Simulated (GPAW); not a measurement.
# CsPbF₃: crystal density minus free atoms

CsPbF₃ in the cubic space group Pm3̄m, a = 4.862 Å. The map shows the electron density less that of free, spherical, neutral atoms set at the same places, in a plane through a Pb atom and its nearest F neighbour. It comes from a density by PBE in GPAW (a 550 eV cutoff and 4 × 4 × 4 k-points). The cell and the atoms were relaxed with PBE first. Red marks more electrons than in the free atoms, blue fewer; grey discs hide the 0.65 Å about each nucleus in or near the plane.

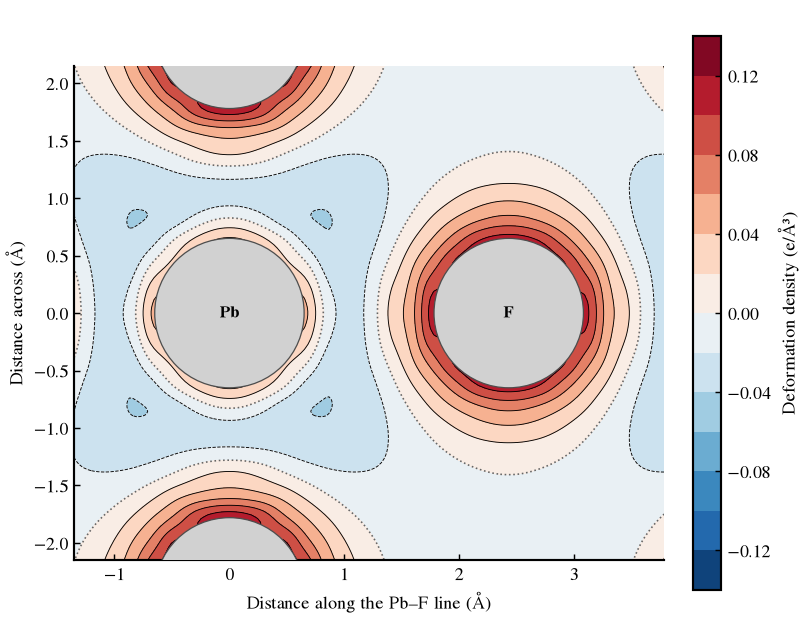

Pb and F are 2.43 Å apart. Halfway between them the deformation density is −0.019 e/Å³. Counted over the region closer to an atom than to any other, the charges are F −0.19 e, Cs +0.20 e and Pb +0.38 e (positive where electrons were lost). In the whole cell, more than half an ångström from the nuclei, the deformation density runs from −0.043 to 0.143 e/Å³. Whether CsPbF₃ takes this structure at room conditions isn't tested here.

Unless a measurement is named, the values are calculated.

Cost of the run (GPAW, SCF and density, PBE, CsPbF3, 5 atoms, k-mesh 4×4×4, cutoff 550 eV): 8.1 s of wall time on 4 MPI ranks of Intel Xeon Platinum 8488C (Sapphire Rapids), shared host.
